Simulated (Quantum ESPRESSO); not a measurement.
# 2H-WTe2, 2 layers, AA' stacking: a series in the field along the normal, part 3 of 4

Wanted: a table for 2H-WTe2, 2 layers, AA' stacking against the field along the normal, and what can be fitted to it.

Quantum ESPRESSO 7.5; plane-wave DFT, PBE, GBRV ultrasoft pseudopotentials.

So far. Step 2 (Variable-cell relaxation of the reference):  The last row is no step: it is a fresh SCF in the final cell with a new plane-wave basis, +2 meV from the row before.

### 5. Band structure, 0 V/Å

Bands along a path place the edges.

Contents of m0.bands.in:

```
&control
  prefix = 'm0.bands'
  outdir = './out'
  pseudo_dir = './pseudo'
  calculation = 'bands'
  tefield = .true.
  dipfield = .true.
/
&system
  ibrav = 0
  nat = 6
  ntyp = 2
  ecutwfc = 40
  ecutrho = 200
  occupations = 'smearing'
  smearing = 'fd'
  degauss = 0.002
  edir = 3
  emaxpos = 0.97
  eopreg = 0.04
  eamp = 0.0
  nbnd = 32
/
&electrons
  conv_thr = 1e-07
  mixing_beta = 0.4
  electron_maxstep = 120
  mixing_mode = 'local-TF'
/
ATOMIC_SPECIES
  Te  127.6000  te_pbe_v1.uspp.F.UPF
  W   183.8400  w_pbe_v1.2.uspp.F.UPF
CELL_PARAMETERS angstrom
  3.52058642800000 0.00000000000000 0.00000000000000
  -1.76029321400000 3.04891728300000 0.00000000000000
  0.00000000000000 0.00000000000000 28.16726368800000
ATOMIC_POSITIONS crystal
  Te  0.333333333300 0.666666666700 0.312494914800
  W   0.000000000000 0.000000000000 0.377381472800
  Te  0.333333333300 0.666666666700 0.442336815000
  Te  0.000000000000 0.000000000000 0.557663185000
  W   0.333333333300 0.666666666700 0.622618527200
  Te  0.000000000000 0.000000000000 0.687505085200
K_POINTS crystal_b
4
  0.0000000000 0.0000000000 0.0000000000 10
  0.5000000000 0.0000000000 0.0000000000 10
  0.3333333333 0.3333333333 0.0000000000 10
  0.0000000000 0.0000000000 0.0000000000 1
```

Run with:

```bash
$ cp -r out/m0.scf.save out/m0.bands.save
$ cp out/m0.scf.xml out/m0.bands.xml
$ OMP_NUM_THREADS=1 mpirun -n 4 pw.x -nk 4 -in m0.bands.in > m0.bands.out
```

Output:

```text
[banner, memory and clock lines left out]
Program PWSCF v.7.5 starts

          URL

     Presently no symmetry can be used with electric field

     Atomic positions and unit cell read from directory:
     ./out/m0.bands.save/

     G-vector sticks info

     bravais-lattice index     =            0
     lattice parameter (alat)  =       6.6529  a.u.
     unit-cell volume          =    2040.3370 (a.u.)^3
     number of atoms/cell      =            6
     number of atomic types    =            2
     number of electrons       =        52.00
     number of Kohn-Sham states=           32
     kinetic-energy cutoff     =      40.0000  Ry
     charge density cutoff     =     200.0000  Ry
     Exchange-correlation= SLA  PW   PBE  PBE
                           (   1   4   3   4   0   0   0)

     celldm(1)=   6.652944  celldm(2)=   0.000000  celldm(3)=   0.000000
     celldm(4)=   0.000000  celldm(5)=   0.000000  celldm(6)=   0.000000

     crystal axes: (cart. coord. in units of alat)
               a(1) = (   1.000000   0.000000   0.000000 )
               a(2) = (  -0.500000   0.866025   0.000000 )
               a(3) = (   0.000000   0.000000   8.000731 )

     reciprocal axes: (cart. coord. in units 2 pi/alat)
               b(1) = (  1.000000  0.577350 -0.000000 )
               b(2) = (  0.000000  1.154701  0.000000 )
               b(3) = (  0.000000 -0.000000  0.124989 )

     PseudoPot. # 1 for Te read from file:
     ./pseudo/te_pbe_v1.uspp.F.UPF
     Pseudo is Ultrasoft + core correction, Zval =  6.0
     Generated by new atomic code, or converted to UPF format
     Using radial grid of  891 points,  5 beta functions with:
                l(1) =   0
                l(2) =   0
                l(3) =   1
                l(4) =   1
                l(5) =   2
     Q(r) pseudized with  6 coefficients,  rinner =    1.800   1.800   1.800
                                                       1.800   1.800

     PseudoPot. # 2 for W  read from file:
     ./pseudo/w_pbe_v1.2.uspp.F.UPF
     Pseudo is Ultrasoft + core correction, Zval = 14.0
     Generated by new atomic code, or converted to UPF format
     Using radial grid of  923 points,  8 beta functions with:
                l(1) =   0
                l(2) =   0
                l(3) =   0
                l(4) =   1
                l(5) =   1
                l(6) =   2
                l(7) =   2
                l(8) =   3
     Q(r) pseudized with  6 coefficients,  rinner =    1.350   1.350   1.350
                                                       1.350   1.350   1.350
                                                       1.350

     atomic species   valence    mass     pseudopotential
     Te                6.00   127.60000     Te( 1.00)
     W                14.00   183.84000     W ( 1.00)

     No symmetry found

   Cartesian axes

     site n.     atom                  positions (alat units)
         1        Te     tau(   1) = (  -0.0000000   0.5773503   2.5001876  )
         2        W      tau(   2) = (   0.0000000   0.0000000   3.0193275  )
         3        Te     tau(   3) = (  -0.0000000   0.5773503   3.5390177  )
         4        Te     tau(   4) = (   0.0000000   0.0000000   4.4617129  )
         5        W      tau(   5) = (  -0.0000000   0.5773503   4.9814031  )
         6        Te     tau(   6) = (   0.0000000   0.0000000   5.5005430  )

     number of k points=    31  Fermi-Dirac smearing, width (Ry)=  0.0020
                       cart. coord. in units 2pi/alat
        k(    1) = (   0.0000000   0.0000000   0.0000000), wk =   0.0645161
        k(    2) = (   0.0500000   0.0288675   0.0000000), wk =   0.0645161
        k(    3) = (   0.1000000   0.0577350   0.0000000), wk =   0.0645161
        k(    4) = (   0.1500000   0.0866025   0.0000000), wk =   0.0645161
        k(    5) = (   0.2000000   0.1154701   0.0000000), wk =   0.0645161
        k(    6) = (   0.2500000   0.1443376   0.0000000), wk =   0.0645161
        k(    7) = (   0.3000000   0.1732051   0.0000000), wk =   0.0645161
        k(    8) = (   0.3500000   0.2020726   0.0000000), wk =   0.0645161
        k(    9) = (   0.4000000   0.2309401   0.0000000), wk =   0.0645161
        k(   10) = (   0.4500000   0.2598076   0.0000000), wk =   0.0645161
        k(   11) = (   0.5000000   0.2886751   0.0000000), wk =   0.0645161
        k(   12) = (   0.4833333   0.3175426   0.0000000), wk =   0.0645161
        k(   13) = (   0.4666667   0.3464102   0.0000000), wk =   0.0645161
        k(   14) = (   0.4500000   0.3752777   0.0000000), wk =   0.0645161
        k(   15) = (   0.4333333   0.4041452   0.0000000), wk =   0.0645161
        k(   16) = (   0.4166667   0.4330127   0.0000000), wk =   0.0645161
        k(   17) = (   0.4000000   0.4618802   0.0000000), wk =   0.0645161
        k(   18) = (   0.3833333   0.4907477   0.0000000), wk =   0.0645161
        k(   19) = (   0.3666667   0.5196152   0.0000000), wk =   0.0645161
        k(   20) = (   0.3500000   0.5484828   0.0000000), wk =   0.0645161
        k(   21) = (   0.3333333   0.5773503   0.0000000), wk =   0.0645161
        k(   22) = (   0.3000000   0.5196152   0.0000000), wk =   0.0645161
        k(   23) = (   0.2666667   0.4618802   0.0000000), wk =   0.0645161
        k(   24) = (   0.2333333   0.4041452   0.0000000), wk =   0.0645161
        k(   25) = (   0.2000000   0.3464102   0.0000000), wk =   0.0645161
        k(   26) = (   0.1666667   0.2886751   0.0000000), wk =   0.0645161
        k(   27) = (   0.1333333   0.2309401   0.0000000), wk =   0.0645161
        k(   28) = (   0.1000000   0.1732051   0.0000000), wk =   0.0645161
        k(   29) = (   0.0666667   0.1154701   0.0000000), wk =   0.0645161
        k(   30) = (   0.0333333   0.0577350   0.0000000), wk =   0.0645161
        k(   31) = (   0.0000000   0.0000000   0.0000000), wk =   0.0645161

     Dense  grid:    97133 G-vectors     FFT dimensions: (  30,  30, 240)

     Smooth grid:    69857 G-vectors     FFT dimensions: (  27,  27, 216)

     The potential is recalculated from file :
     ./out/m0.bands.save/charge-density

     negative rho (up, down):  1.251E-01 0.000E+00

     Adding external electric field

     Computed dipole along edir(3) :
        Dipole               -0.0000 Ry au,         -0.0000 Debye
        Dipole field         -0.0000 Ry au,

        Potential amp.        0.0000 Ry
        Total length         51.0993 bohr

     Starting wfcs are   42 randomized atomic wfcs

     Band Structure Calculation
     Davidson diagonalization with overlap
     c_bands:  1 eigenvalues not converged

     ethr =  1.92E-10,  avg # of iterations = 51.5

     End of band structure calculation

[...]
k = 0.4500 0.2598 0.0000 (  8702 PWs)   bands (ev):

   -71.1538 -71.1537 -35.4129 -35.4127 -35.3557 -35.3555 -35.3337 -35.3336
    -8.2775  -8.1607  -7.8939  -7.7962  -3.1903  -3.0076  -2.0985  -1.9921
    -1.0875  -0.6421   0.3907   0.4582   0.7942   0.9709   1.6933   1.8193
     2.2418   2.4159   4.6579   4.7022   4.7126   4.8972   5.7615   5.9079

          k = 0.5000 0.2887 0.0000 (  8722 PWs)   bands (ev):

   -71.1537 -71.1536 -35.4155 -35.4154 -35.3553 -35.3551 -35.3345 -35.3343
    -8.1800  -8.0792  -7.8359  -7.7594  -3.3176  -3.1366  -2.1831  -2.0889
    -1.0501  -0.6210   0.3617   0.4297   0.8165   0.9263   1.7653   1.8395
     2.2622   2.4460   4.6658   4.6962   4.7978   5.0217   5.6274   5.8252

          k = 0.4833 0.3175 0.0000 (  8714 PWs)   bands (ev):

   -71.1537 -71.1536 -35.4152 -35.4151 -35.3552 -35.3552 -35.3350 -35.3349
    -8.1728  -8.0727  -7.8307  -7.7547  -3.3034  -3.1232  -2.1766  -2.0862
    -1.0445  -0.6180   0.3374   0.3897   0.8175   0.9410   1.6644   1.7486
     2.2781   2.4642   4.6737   4.6858   4.8093   5.0318   5.6663   5.8487

          k = 0.4667 0.3464 0.0000 (  8726 PWs)   bands (ev):

   -71.1537 -71.1536 -35.4142 -35.4139 -35.3552 -35.3550 -35.3373 -35.3371
    -8.1515  -8.0534  -7.8153  -7.7412  -3.2612  -3.0835  -2.1574  -2.0785
    -1.0286  -0.6100   0.2677   0.2855   0.8199   0.9718   1.4051   1.5103
     2.3074   2.5008   4.6578   4.6902   4.8352   5.0570   5.7706   5.9130

          k = 0.4500 0.3753 0.0000 (  8720 PWs)   bands (ev):

   -71.1536 -71.1536 -35.4124 -35.4122 -35.3548 -35.3548 -35.3407 -35.3406
    -8.1171  -8.0225  -7.7906  -7.7196  -3.1914  -3.0184  -2.1268  -2.0675
    -1.0051  -0.6009   0.1444   0.1611   0.8203   0.9972   1.0562   1.1815
     2.3381   2.5397   4.6161   4.6867   4.8795   5.0892   5.6676   5.9480

          k = 0.4333 0.4041 0.0000 (  8706 PWs)   bands (ev):

   -71.1535 -71.1535 -35.4098 -35.4097 -35.3544 -35.3543 -35.3453 -35.3452
    -8.0713  -7.9820  -7.7580  -7.6915  -3.0953  -2.9295  -2.0876  -2.0555
    -0.9786  -0.5973  -0.0128   0.0270   0.6510   0.7958   0.8387   1.0190
     2.3743   2.5811   4.5602   4.6372   4.9473   5.1261   5.3621   5.8564

          k = 0.4167 0.4330 0.0000 (  8710 PWs)   bands (ev):

   -71.1535 -71.1534 -35.4068 -35.4067 -35.3540 -35.3540 -35.3509 -35.3508
    -8.0167  -7.9346  -7.7196  -7.6592  -2.9748  -2.8196  -2.0458  -2.0435
    -0.9569  -0.6109  -0.1719  -0.1374   0.2868   0.4112   0.8363   1.0162
     2.4223   2.6292   4.4859   4.5464   4.9412   5.1709   5.2027   5.6258

          k = 0.4000 0.4619 0.0000 (  8724 PWs)   bands (ev):

   -71.1534 -71.1534 -35.4033 -35.4032 -35.3571 -35.3570 -35.3537 -35.3536
    -7.9567  -7.8842  -7.6781  -7.6257  -2.8330  -2.6932  -2.0423  -2.0005
    -0.9509  -0.6662  -0.3618  -0.3338   0.0294   0.0681   0.8371   0.9997
     2.4855   2.6880   4.3914   4.4271   4.7686   5.2225   5.2826   5.4352

          k = 0.3833 0.4907 0.0000 (  8708 PWs)   bands (ev):

   -71.1533 -71.1533 -35.3992 -35.3991 -35.3635 -35.3633 -35.3533 -35.3532
    -7.8957  -7.8358  -7.6369  -7.5944  -2.6752  -2.5581  -2.0477  -1.9655
    -0.9755  -0.8385  -0.5627  -0.5284  -0.1513  -0.0949   0.8379   0.9711
     2.5628   2.7581   4.2811   4.2947   4.6052   5.2227   5.3612   5.4151

          k = 0.3667 0.5196 0.0000 (  8708 PWs)   bands (ev):

   -71.1533 -71.1532 -35.3950 -35.3950 -35.3697 -35.3696 -35.3529 -35.3529
    -7.8394  -7.7955  -7.5999  -7.5694  -2.5127  -2.4287  -2.0626  -1.9449
    -1.1110  -1.0563  -0.7074  -0.6579  -0.2317  -0.1547   0.8405   0.9348
     2.6457   2.8340   4.1677   4.1684   4.4885   5.1440   5.4292   5.5395

          k = 0.3500 0.5485 0.0000 (  8714 PWs)   bands (ev):

   -71.1532 -71.1532 -35.3911 -35.3911 -35.3750 -35.3750 -35.3527 -35.3527
    -7.7947  -7.7708  -7.5713  -7.5549  -2.3709  -2.3321  -2.0836  -1.9394
    -1.3360  -1.1811  -0.7741  -0.7177  -0.2412  -0.1905   0.8486   0.8973
     2.7149   2.9000   4.0730   4.0748   4.4209   5.0918   5.5209   5.6165

          k = 0.3333 0.5774 0.0000 (  8721 PWs)   bands (ev):

   -71.1532 -71.1532 -35.3891 -35.3891 -35.3776 -35.3775 -35.3528 -35.3527
    -7.7694  -7.7694  -7.5551  -7.5551  -2.3033  -2.3033  -2.0969  -1.9407
    -1.4239  -1.2404  -0.7609  -0.7609  -0.2200  -0.2199   0.8666   0.8666
     2.7430   2.9286   4.0363   4.0364   4.3996   5.0757   5.6030   5.6030

          k = 0.3000 0.5196 0.0000 (  8705 PWs)   bands (ev):

   -71.1533 -71.1533 -35.3936 -35.3935 -35.3705 -35.3704 -35.3531 -35.3530
    -7.8632  -7.8083  -7.6132  -7.5730  -2.4020  -2.4019  -2.0357  -1.9051
    -1.1510  -1.0485  -0.8282  -0.6304  -0.2858  -0.1480   0.8592   0.9480
     2.6384   2.8098   4.1560   4.1981   4.4689   5.1177   5.3101   5.5999

          k = 0.2667 0.4619 0.0000 (  8705 PWs)   bands (ev):

   -71.1535 -71.1535 -35.3964 -35.3964 -35.3597 -35.3597 -35.3542 -35.3542
    -8.1009  -7.9948  -7.7606  -7.6707  -2.4124  -2.4123  -1.8430  -1.7399
    -0.9400  -0.7849  -0.6377  -0.3905  -0.3352  -0.0612   0.9682   1.0959
     2.4601   2.5910   4.2517   4.5179   4.6302   4.9925   5.0785   5.3806

          k = 0.2333 0.4041 0.0000 (  8707 PWs)   bands (ev):

   -71.1539 -71.1539 -35.3934 -35.3934 -35.3565 -35.3564 -35.3490 -35.3488
    -8.4548  -8.3111  -7.9867  -7.8457  -2.2117  -2.1992  -1.5239  -1.4145
    -1.1166  -0.7722  -0.4265  -0.0958   0.0256   0.1692   1.1980   1.2874
     2.3537   2.4434   4.0565   4.5745   4.7803   4.8870   4.8911   5.4042

          k = 0.2000 0.3464 0.0000 (  8713 PWs)   bands (ev):

   -71.1544 -71.1544 -35.3844 -35.3843 -35.3596 -35.3596 -35.3387 -35.3387
    -8.8683  -8.7012  -8.2588  -8.0727  -1.9397  -1.7918  -1.4407  -1.1078
    -0.9471  -0.8029  -0.3261   0.0827   0.6003   0.6269   1.4801   1.4903
     2.3006   2.3716   3.8715   4.3335   4.7798   4.8752   4.9282   5.4292

          k = 0.1667 0.2887 0.0000 (  8717 PWs)   bands (ev):

   -71.1551 -71.1550 -35.3703 -35.3703 -35.3632 -35.3631 -35.3299 -35.3299
    -9.2864  -9.1062  -8.5405  -8.3179  -2.1132  -1.4405  -1.1744  -1.1168
    -0.5573  -0.2986  -0.0119   0.3212   1.0836   1.0960   1.6350   1.7674
     2.1999   2.2784   3.9461   4.3587   4.7364   4.8695   4.9334   5.3919

          k = 0.1333 0.2309 0.0000 (  8705 PWs)   bands (ev):

   -71.1557 -71.1557 -35.3669 -35.3668 -35.3535 -35.3534 -35.3224 -35.3222
    -9.6683  -9.4818  -8.8023  -8.5516  -2.4813  -1.7571  -0.5986  -0.5465
    -0.3281   0.2282   0.5595   0.7068   1.3795   1.3834   1.7384   1.9537
     2.0958   2.2497   4.2637   4.6157   4.8427   4.9303   5.0634   5.3285

          k = 0.1000 0.1732 0.0000 (  8755 PWs)   bands (ev):

   -71.1564 -71.1563 -35.3706 -35.3704 -35.3368 -35.3368 -35.3166 -35.3165
    -9.9871  -9.7979  -9.0231  -8.7519  -2.8226  -2.0850  -0.1663   0.0139
     0.0499   0.6318   1.1552   1.2206   1.3644   1.3770   1.8069   2.0191
     2.1102   2.4785   4.7170   4.9373   5.0335   5.2614   5.2974   5.4507

          k = 0.0667 0.1155 0.0000 (  8763 PWs)   bands (ev):

   -71.1569 -71.1568 -35.3736 -35.3733 -35.3223 -35.3222 -35.3123 -35.3122
   -10.2255 -10.0353  -9.1892  -8.9039  -3.0883  -2.3453  -0.0380   0.5529
     0.5740   0.9735   1.2220   1.2343   1.6264   1.6655   1.8776   2.0289
     2.1333   2.7356   5.2908   5.3528   5.3626   5.4573   5.6786   5.8609

          k = 0.0333 0.0577 0.0000 (  8771 PWs)   bands (ev):

   -71.1572 -71.1572 -35.3755 -35.3753 -35.3124 -35.3123 -35.3097 -35.3097
   -10.3724 -10.1822  -9.2919  -8.9984  -3.2553  -2.5107   0.0415   0.9321
     0.9446   1.1113   1.1214   1.2467   1.8938   1.9245   1.9564   1.9995
     2.1140   2.8678   5.7070   5.7593   5.8633   5.8671   5.9606   6.0293

          k = 0.0000 0.0000 0.0000 (  8723 PWs)   bands (ev):

   -71.1573 -71.1573 -35.3759 -35.3758 -35.3087 -35.3087 -35.3086 -35.3086
   -10.4221 -10.2319  -9.3266  -9.0305  -3.3123  -2.5673   0.0681   1.0710
     1.0710   1.0805   1.0805   1.3620   1.9758   1.9758   2.0050   2.0050
     2.0877   2.8970   5.8790   5.8790   5.9701   5.9701   6.1243   6.1243

     XML data file, pseudopotentials, collected wavefunctions

                                        0.00s GPU  (     476 calls)
```

It took 56 s on 4 MPI ranks of Arm Neoverse V1, shared host; peak memory 0.47 GiB.

Numbers from this step:

* conduction bottom, on the run's zero: 3.871 eV
* gap by band count: 0.9429 eV

Band numbers count within the set of bands kept for display. The electronic bands at the labelled points (eV, zero at the highest filled level of the SCF mesh; v1 is the highest filled band, c1 the lowest empty one):

```tsv
point	v4	v3	v2	v1	c1	c2	c3	c4
Γ	-0.92	-0.92	-0.84	-0.03	2.95	2.95	3.04	3.04
M	-1.16	-1.09	-0.67	-0.48	1.74	1.77	1.87	2.09
K	-2.06	-2.06	-0.19	0.00	1.11	1.11	1.47	2.15
Γ	-0.92	-0.92	-0.84	-0.03	2.95	2.95	3.04	3.04
```

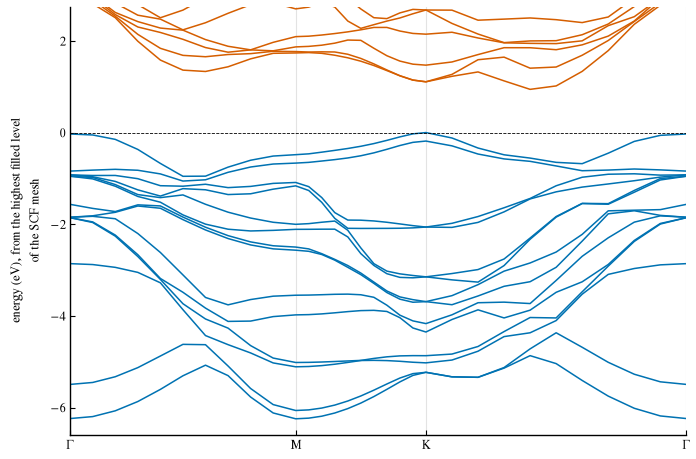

Electronic bands along the path; lines of filled and empty bands in two colours.

Along this path the valence top lies at K and the conduction bottom between K and Γ. The valence levels at K and Γ lie only 0.03 eV apart, so strain, functional or spin-orbit coupling can change their order; in real monolayers of this family spin-orbit coupling lifts K.

### 6. Self-consistent run, 0.05 V/Å

Contents of m1.scf.in:

```
&control
  prefix = 'm1.scf'
  outdir = './out'
  pseudo_dir = './pseudo'
  calculation = 'scf'
  tprnfor = .true.
  tefield = .true.
  dipfield = .true.
/
&system
  ibrav = 0
  nat = 6
  ntyp = 2
  ecutwfc = 40
  ecutrho = 200
  occupations = 'smearing'
  smearing = 'fd'
  degauss = 0.002
  edir = 3
  emaxpos = 0.97
  eopreg = 0.04
  eamp = 0.00097235
  nbnd = 32
/
&electrons
  conv_thr = 1e-09
  mixing_beta = 0.4
  electron_maxstep = 120
  mixing_mode = 'plain'
  startingpot = 'file'
/
ATOMIC_SPECIES
  Te  127.6000  te_pbe_v1.uspp.F.UPF
  W   183.8400  w_pbe_v1.2.uspp.F.UPF
CELL_PARAMETERS angstrom
  3.52058642800000 0.00000000000000 0.00000000000000
  -1.76029321400000 3.04891728300000 0.00000000000000
  0.00000000000000 0.00000000000000 28.16726368800000
ATOMIC_POSITIONS crystal
  Te  0.333333333300 0.666666666700 0.312494914800
  W   0.000000000000 0.000000000000 0.377381472800
  Te  0.333333333300 0.666666666700 0.442336815000
  Te  0.000000000000 0.000000000000 0.557663185000
  W   0.333333333300 0.666666666700 0.622618527200
  Te  0.000000000000 0.000000000000 0.687505085200
K_POINTS automatic
  12 12 1 0 0 0
```

Run with:

```bash
$ cp -r out/m0.scf.save out/m1.scf.save
$ OMP_NUM_THREADS=1 mpirun -n 4 pw.x -nk 4 -in m1.scf.in > m1.scf.out
```

Output:

```text
[banner, memory and clock lines left out]
Program PWSCF v.7.5 starts
[...]
number of electrons       =        52.00
     number of Kohn-Sham states=           32
     kinetic-energy cutoff     =      40.0000  Ry
     charge density cutoff     =     200.0000  Ry
[...]
number of k points=    74  Fermi-Dirac smearing, width (Ry)=  0.0020
[...]
Dense  grid:    97133 G-vectors     FFT dimensions: (  30,  30, 240)
[...]
The initial density is read from file :
[...]
negative rho (up, down):  1.251E-01 0.000E+00
[...]
Starting wfcs are   42 randomized atomic wfcs
[...]
negative rho (up, down):  1.252E-01 0.000E+00
[...]
estimated scf accuracy    <       0.01121720 Ry
[...]
negative rho (up, down):  1.252E-01 0.000E+00
[...]
estimated scf accuracy    <       0.34159400 Ry
[...]
negative rho (up, down):  1.252E-01 0.000E+00
[...]
estimated scf accuracy    <       0.00142148 Ry
[...]
negative rho (up, down):  1.252E-01 0.000E+00
[...]
estimated scf accuracy    <       0.00017898 Ry
[...]
negative rho (up, down):  1.252E-01 0.000E+00
[...]
estimated scf accuracy    <       0.00006817 Ry
[...]
negative rho (up, down):  1.252E-01 0.000E+00
[...]
estimated scf accuracy    <       0.00003126 Ry
[...]
negative rho (up, down):  1.251E-01 0.000E+00
[...]
estimated scf accuracy    <       0.00000870 Ry
[...]
negative rho (up, down):  1.251E-01 0.000E+00
[...]
estimated scf accuracy    <       0.00000254 Ry
[...]
negative rho (up, down):  1.251E-01 0.000E+00
[...]
estimated scf accuracy    <       0.00000050 Ry
[...]
negative rho (up, down):  1.251E-01 0.000E+00
[...]
estimated scf accuracy    <       0.00000019 Ry
[...]
negative rho (up, down):  1.251E-01 0.000E+00
[...]
estimated scf accuracy    <       0.00000004 Ry
[...]
negative rho (up, down):  1.251E-01 0.000E+00
[...]
estimated scf accuracy    <          2.9E-09 Ry
[...]
negative rho (up, down):  1.251E-01 0.000E+00
[...]
estimated scf accuracy    <          2.3E-09 Ry
[...]
negative rho (up, down):  1.251E-01 0.000E+00
[...]
Computed dipole along edir(3) :
        Dipole                0.0710 Ry au,          0.1804 Debye
        Dipole field          0.0004 Ry au,
        E field amplitude [Ha a.u.]:  9.7235E-04
        Potential amp.        0.0547 Ry
        Total length         51.0993 bohr
[...]
the Fermi energy is     3.4162 ev
!    total energy              =    -424.27906684 Ry
     estimated scf accuracy    <          4.0E-10 Ry
     smearing contrib. (-TS)   =      -0.00000000 Ry
     internal energy E=F+TS    =    -424.27906684 Ry
[...]
one-electron contribution =   -2480.17465711 Ry
     hartree contribution      =    1245.45862597 Ry
     xc contribution           =    -140.40752516 Ry
     ewald contribution        =     950.84459647 Ry
     electric field correction =      -0.00010701 Ry
     convergence has been achieved in  14 iterations
     negative rho (up, down):  1.251E-01 0.000E+00
[...]
Total force =     0.008763     Total SCF correction =     0.000122
[...]
```

Wall time 3.2 min (4 MPI ranks); peak memory 1.1 GiB.

Read from the output:

```
free energy                          : -5772.6108 eV
Fermi energy                         : 3.416 eV
dipole along the normal              : 0.03756 e·Å
valence top, on the run's zero       : 2.937 eV
conduction bottom, on the run's zero : 3.948 eV
gap by band count                    : 1.011 eV
```

(Continued in part 4 of 4.)

[Logs are printed without paths, hosts, clocks, repeated set-up lines and the standing remarks that a program may print on its own settings, such as how far it seeks lower states.]

[Hosts, paths, dates, database ids (printed as entryN), source tags and the programs' standing remarks are cut or masked in the printed files.]

[Maps of the electrostatic potential energy from the unnamed code leave out the sawtooth potential of an applied field or a dipole correction, so their vacuum need not be flat; planar profiles and work functions include it.]
